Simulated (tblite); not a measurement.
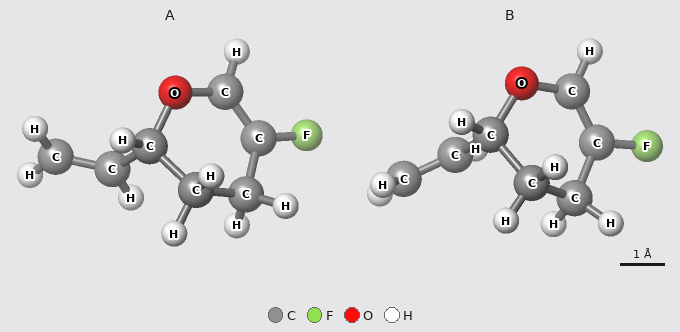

Two geometries of C7H9FO, drawn at one scale. One is the start of a relaxation, the other its converged end. Style: ball-and-stick. Shown at a tilt.

Method: GFN2-xTB geometry optimisation, gas phase in tblite. 

> Which of the two is the end point?

Structure B is the relaxed one. An H atom moves most after the best rigid fit: 1.34 Å. By element the largest moves are H 1.34 Å, C 0.54 Å, O 0.26 Å, F 0.26 Å. Among the contacts that change: C–C 1.458 → 1.506 Å, C–O 1.399 → 1.357 Å, C–H 1.126 → 1.090 Å, C–O 1.400 → 1.422 Å. Among the angles between lasting bonds that change: O–C–H 118.5° → 112.6°, C–C–H 103.9° → 109.5°, C–C–H 105.9° → 110.8°. Groups turn about C–C by about 55°. After 98 geometry steps the energy has fallen by 0.397 eV.
